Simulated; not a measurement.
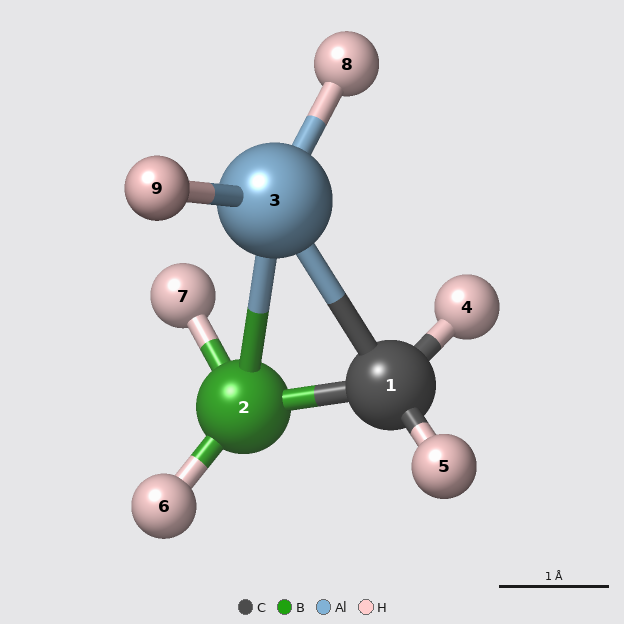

The atoms are numbered. Computed geometry: PBE0-D4/def2-TZVP optimisation. No frequency run is at hand to confirm it as a minimum.

### Which bond is the longest?

B2–Al3, 2.212 Å.

Cost: the PBE0-D4/def2-TZVP run behind this (9 atoms in its input) took 13 s on 2 threads of Arm Neoverse V2. The host was shared, and the program was a development build.
